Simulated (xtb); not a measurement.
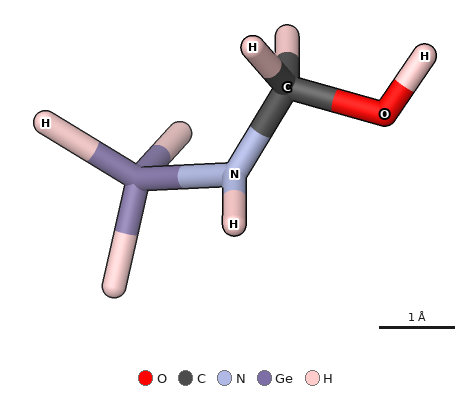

The starting structure (stick view, seen at a tilt). Sticks mark near contacts.

Molecular dynamics, with input and output: CH7GeNO (part 1 of 2)

CH7GeNO, computed with GFN-FF, ALPB solvent nitromethane (xtb 6.7.1 later snapshot).

The geometry was optimised with GFN2-xTB.

Input file (in.coord)
```
$coord angs
    -1.4826600     1.4649000    -0.8237500  O
    -0.2907300     1.0549000    -0.1957000  C
    -0.0680500    -0.3180600    -0.5169700  N
     0.7226800    -1.5040200     0.5768100  Ge
    -1.7282700     2.3395800    -0.5065100  H
     0.5403600     1.7106900    -0.5291100  H
    -0.3729600     1.1365500     0.8993500  H
    -0.0146700    -0.4557500    -1.5150200  H
    -0.0060300    -1.4366500     1.8808100  H
     2.1837700    -1.2254000     0.8476000  H
     0.5820500    -2.8237500    -0.0971200  H
$end
```

File xtb.inp
```
$chrg 0
$spin 0
$md
   temp=200
   time=0.2
   step=1
   dump=8
   hmass=1
   shake=0
$end
```

Run as:
```bash
xtb in.coord --alpb nitromethane --gfnff -I xtb.inp --md -P 1 > out.txt
```

The program's output
```
* xtb version 6.7.1
   ID    Z sym.   atoms
    1    8 O      1
    2    6 C      2
    3    7 N      3
    4   32 Ge     4
    5    1 H      5-11

           -------------------------------------------------
          |                Calculation Setup                |
           -------------------------------------------------

          program call               : xtb in.coord --alpb nitromethane --gfnff -I xtb.inp --md -P 1
          coordinate file            : in.coord
          omp threads                :                     1

          ==================== Thresholds ====================
          CN  :   150.00000
          rep :   500.00000
          disp:  2500.00000
          HB1 :   250.00000
          HB2 :   450.00000

          Pauling EN used:
          Z : 1  EN :  2.20
          Z : 6  EN :  2.55
          Z : 7  EN :  3.04
          Z : 8  EN :  3.44
          Z :32  EN :  2.01
          electric field strengths (au): 0.000

           -------------------------------------------------
          |           Force Field Initialization            |
           -------------------------------------------------

          distances ...
          ----------------------------------------
          generating topology and atomic info file ...
          pair mat ...
          computing topology distances matrix with Floyd-Warshall algo ...
          making topology EEQ charges ...
          #fragments for EEQ constrain: 1
          ----------------------------------------
          generating topology and atomic info file ...
          pair mat ...
          computing topology distances matrix with Floyd-Warshall algo ...
          making topology EEQ charges ...
          #fragments for EEQ constrain: 1
          rings ...
          # BATM   52
          # H in HB   5

  atom   neighbors  erfCN metchar sp-hybrid imet pi  qest     coordinates
    1  O       2    1.92   0.00         3    0    0  -0.442   -2.801821    2.768260   -1.556662
    2  C       4    3.51   0.00         3    0    0   0.116   -0.549400    1.993472   -0.369819
    3  N       3    2.79   0.00         3    0    0  -0.260   -0.128596   -0.601046   -0.976932
    4  Ge      4    3.49   0.03         3    0    0   0.190    1.365667   -2.842186    1.090013
    5  H       1    0.97   0.00         0    0    0   0.224   -3.265957    4.421165   -0.957165
    6  H       1    0.97   0.01         0    0    0   0.036    1.021132    3.232736   -0.999873
    7  H       1    0.97   0.01         0    0    0   0.036   -0.704792    2.147768    1.699525
    8  H       1    0.98   0.00         0    0    0   0.119   -0.027722   -0.861243   -2.862973
    9  H       1    0.96   0.01         0    0    0  -0.007   -0.011395   -2.714875    3.554216
   10  H       1    0.96   0.01         0    0    0  -0.007    4.126727   -2.315670    1.601732
   11  H       1    0.97   0.01         0    0    0  -0.007    1.099915   -5.336114   -0.183530

          #atoms :   11
          #bonds :   10
          #angl  :   16
          #tors  :   17
          #nmol  :   1
          #optfrag :   1
           -------------------------------------------------
          |                   G F N - F F                   |
          |          A general generic force-field          |
          |                  Version 1.0.3                  |
           -------------------------------------------------
      * Solvation model:               ALPB
        Solvent                        nitromethane
        Parameter file                 internal GFN-FF/ALPB
        Dielectric constant                3.6562E+01
        Reference state                gsolv [1 M gas/solution]
        Free energy shift                 -1.1528E-04 Eh      -7.2342E-02 kcal/mol
        Temperature                        2.0000E+02 K
        Density                            1.1400E+00 kg/L
        Solvent mass                       6.1040E+01 g/mol
        Interaction kernel             P16
        Born radius scaling (c1)           1.8228E+00
        Born radii integrator          GBOBC
        Born offset                        0.0000E+00 a0       0.0000E+00 AA
        H-bond correction              true
        Ion screening                  false
        Surface tension                    1.0000E-05 Eh       1.5569E+01 dyn/cm
        Grid points                               230 per atom
          Number of HB bonds (bound hydrogen)     3
          Number of HB bonds (unbound hydrogen)   2
          Number of XB bonds                      0

 E+G (total)                   0 d,  0 h,  0 min,  0.000 sec
 distance/D3 list               ...        0 min,  0.000 sec (  0.490%)
 non bonded repulsion           ...        0 min,  0.000 sec (  3.388%)
 dCN                            ...        0 min,  0.000 sec (  4.359%)
 EEQ energy and q               ...        0 min,  0.000 sec (  5.029%)
 D3                             ...        0 min,  0.000 sec (  4.947%)
 EEQ gradient                   ...        0 min,  0.000 sec ( 12.983%)
 bonds                          ...        0 min,  0.000 sec (  4.477%)
 bend and torsion               ...        0 min,  0.000 sec (  7.624%)
 bonded ATM                     ...        0 min,  0.000 sec (  2.437%)
 HB/XB (incl list setup)        ...        0 min,  0.000 sec (  9.882%)
 GBSA                           ...        0 min,  0.000 sec ( 52.294%)

         :::::::::::::::::::::::::::::::::::::::::::::::::::::
         ::                     SUMMARY                     ::
         :::::::::::::::::::::::::::::::::::::::::::::::::::::
         :: total energy              -1.240919588444 Eh    ::
         :: total w/o Gsolv           -1.231362954640 Eh    ::
         :: w/o Gsasa/hb/shift        -1.233969541318 Eh    ::
         :: gradient norm              0.042780038930 Eh/a0 ::
         ::.................................................::
         :: bond energy               -1.258761267454 Eh    ::
         :: angle energy               0.031538180101 Eh    ::
         :: torsion energy             0.006395169690 Eh    ::
         :: repulsion energy           0.074365711411 Eh    ::
         :: electrostat energy        -0.081762672491 Eh    ::
         :: dispersion energy         -0.004116738174 Eh    ::
         :: HB energy                  0.000000000000 Eh    ::
         :: XB energy                  0.000000000000 Eh    ::
         :: bonded atm energy          0.000978662276 Eh    ::
         :: external energy            0.000000000000 Eh    ::
         :: -> Gsolv                  -0.009556633804 Eh    ::
         ::    -> Gborn               -0.002606586678 Eh    ::
         ::    -> Gsasa               -0.006749205750 Eh    ::
         ::    -> Ghb                 -0.000085557586 Eh    ::
         ::    -> Gshift              -0.000115283789 Eh    ::
         :: add. restraining           0.000000000000 Eh    ::
         :: total charge               0.000000000000 e     ::
         :::::::::::::::::::::::::::::::::::::::::::::::::::::

           -------------------------------------------------
          |                Property Printout                |
           -------------------------------------------------

molecular dipole:
                 x           y           z       tot (Debye)
 q only:        0.752      -0.226       0.541       2.424

           -------------------------------------------------
          | TOTAL ENERGY               -1.240919588444 Eh   |
          | GRADIENT NORM               0.042780038930 Eh/α |
           -------------------------------------------------
           -------------------------------------------------
          |               Molecular Dynamics                |
           -------------------------------------------------
 trajectories on xtb.trj or xtb.trj.<n>

 MD time /ps        :    0.20
 dt /fs             :    1.00
 SCC accuracy       :    2.00
 temperature /K     :  200.00
 max steps          :   200
 block length (av.) :  5000
 dumpstep(trj) /fs  :    8.00     8
 dumpstep(coords)/fs: 1000.00  1000
 H atoms mass (amu) :     1
 # deg. of freedom  :    33
 SHAKE off
 Berendsen THERMOSTAT on
         time (ps)    <Epot>      Ekin   <T>   T     Etot
      0    0.00      0.00000   0.0304    0.    0.    -1.21052
 average properties
 Epot               :  -1.2278372068190195
 Epot (accurate SCC):  -1.2336756200090777
 Ekin               :   2.0896393811948018E-002
 Etot               :  -1.2069408130070716
 T                  :   399.91306023203310
 normal exit of md()
########################################################################
[WARNING] Runtime exception occurred
-1- gfnff_setup: Could not read topology file.
########################################################################

------------------------------------------------------------------------
------------------------------------------------------------------------
 total:
 *  cpu-time:     0 d,  0 h,  0 min,  0.046 sec
 * ratio c/w:     1.000 speedup
 SCF:
 *  cpu-time:     0 d,  0 h,  0 min,  0.001 sec
 * ratio c/w:     0.999 speedup
 MD:
 *  cpu-time:     0 d,  0 h,  0 min,  0.042 sec
 * ratio c/w:     1.000 speedup
```

Standard error
```
normal termination of xtb
```

Trajectory as extended XYZ (Å, eV, eV/Å), 25 frames, from step=0 to step=24
```
11
Properties=species:S:1:pos:R:3 step=0 time_fs=0.0 energy=-33.76714
O    -1.4827    1.4649   -0.8237
C    -0.2907    1.0549   -0.1957
N    -0.0680   -0.3181   -0.5170
Ge    0.7227   -1.5040    0.5768
H    -1.7283    2.3396   -0.5065
H     0.5404    1.7107   -0.5291
H    -0.3730    1.1365    0.8993
H    -0.0147   -0.4557   -1.5150
H    -0.0060   -1.4366    1.8808
H     2.1838   -1.2254    0.8476
H     0.5820   -2.8237   -0.0971
11
Properties=species:S:1:pos:R:3 step=1 time_fs=8.0 energy=-33.35440
O    -1.4589    1.4774   -0.8424
C    -0.3055    1.0664   -0.2039
N    -0.0973   -0.2933   -0.5331
Ge    0.7330   -1.5144    0.5826
H    -1.9050    2.1752   -0.3363
H     0.4839    1.8140   -0.4831
H    -0.2568    1.2593    0.8337
H    -0.2130   -0.5765   -1.4532
H    -0.1163   -1.6227    1.9581
H     2.1715   -0.9718    0.9990
H     0.4155   -2.9459   -0.1921
11
Properties=species:S:1:pos:R:3 step=2 time_fs=16.0 energy=-33.45623
O    -1.4737    1.5292   -0.8601
C    -0.2938    1.1289   -0.2116
N    -0.1075   -0.3019   -0.5470
Ge    0.7426   -1.5310    0.5916
H    -2.0766    1.9944   -0.2254
H     0.5612    1.6107   -0.6837
H    -0.4329    1.1879    0.9068
H    -0.4102   -0.5488   -1.4800
H    -0.0936   -1.7284    1.7374
H     2.0958   -0.8390    1.0382
H     0.4783   -2.7982   -0.0567
11
Properties=species:S:1:pos:R:3 step=3 time_fs=24.0 energy=-33.48648
O    -1.5035    1.6111   -0.8754
C    -0.2904    1.1242   -0.2482
N    -0.1192   -0.3027   -0.5446
Ge    0.7547   -1.5420    0.5984
H    -2.2379    1.7845   -0.2026
H     0.6099    1.6189   -0.6182
H    -0.3981    1.2453    0.8819
H    -0.5958   -0.5083   -1.4867
H    -0.2969   -1.7430    1.8567
H     2.0649   -0.8817    1.0773
H     0.6984   -3.0841   -0.1161
11
Properties=species:S:1:pos:R:3 step=4 time_fs=32.0 energy=-33.41928
O    -1.5131    1.7019   -0.8797
C    -0.3215    1.0948   -0.2896
N    -0.1359   -0.2885   -0.5424
Ge    0.7587   -1.5604    0.6050
H    -2.3003    1.4993   -0.2687
H     0.5449    1.7799   -0.5188
H    -0.2377    1.3115    0.7601
H    -0.7011   -0.6511   -1.3983
H    -0.1547   -1.6396    1.6841
H     2.1023   -0.9809    1.1554
H     1.0621   -2.8472    0.0391
11
Properties=species:S:1:pos:R:3 step=5 time_fs=40.0 energy=-33.55647
O    -1.5024    1.7715   -0.8560
C    -0.3654    1.1474   -0.3165
N    -0.1398   -0.3057   -0.5578
Ge    0.7649   -1.5682    0.6079
H    -2.2938    1.2431   -0.5159
H     0.4840    1.6524   -0.8068
H    -0.3785    1.2207    0.7507
H    -0.7673   -0.7746   -1.2340
H    -0.2219   -1.7256    1.9471
H     2.0341   -1.0763    1.2388
H     1.4162   -3.0048    0.0202
11
Properties=species:S:1:pos:R:3 step=6 time_fs=48.0 energy=-33.50876
O    -1.5070    1.8131   -0.8239
C    -0.3802    1.1708   -0.3522
N    -0.1433   -0.3237   -0.5815
Ge    0.7676   -1.5811    0.6143
H    -2.2522    1.1677   -0.9058
H     0.4689    1.5950   -0.8693
H    -0.4424    1.3565    0.7802
H    -0.8666   -0.7615   -1.0617
H     0.0512   -1.8647    1.8167
H     1.9922   -0.9429    1.3242
H     1.4310   -2.7757    0.1000
```
